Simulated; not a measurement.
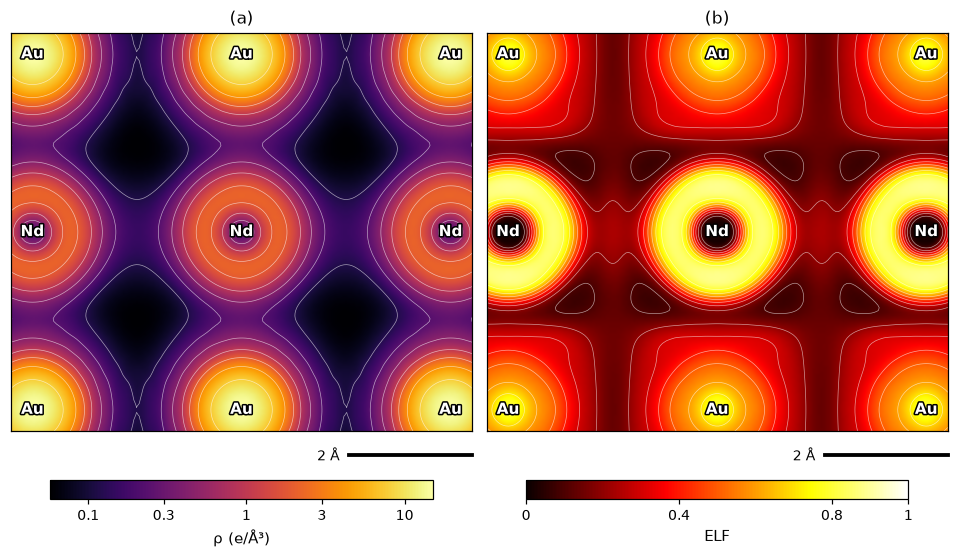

*NdAu. (a) valence pseudo-density; (b) electron localisation function on the (100) plane of the conventional cell.*

Space group P6/mmm; a structure generated by program, which may or may not match a known phase; computed without spin polarisation; no Hubbard U on the f states and no spin–orbit coupling.

Computed with DFT PBE, scalar-relativistic, plane waves, PAW; 4f electrons in the core of a trivalent norm-conserving potential.

Core electrons are replaced by pseudopotentials, and the valence fields are smoothed inside the atomic spheres.

Describe what can be read from this map.

Answer. The section cuts through Nd and Au sites.
Nd–Au (2.89 Å): the density is about 0.27 e/Å³ at the midpoint; the ELF is about 0.20 at the midpoint (no shared electron pair shows on this line).
Between the atoms the lowest density in this plane is 0.06 e/Å³.
The features right at Nd and Au lie inside the core regions, where the map follows smoothed inner orbitals and isn't to be read closely.

Run time: the PBE single point behind this (2 atoms in its input) took 54 s of wall time on one thread of Arm Neoverse V2, with a peak memory of 0.79 GiB. The host was shared with other jobs. The program was a development build.
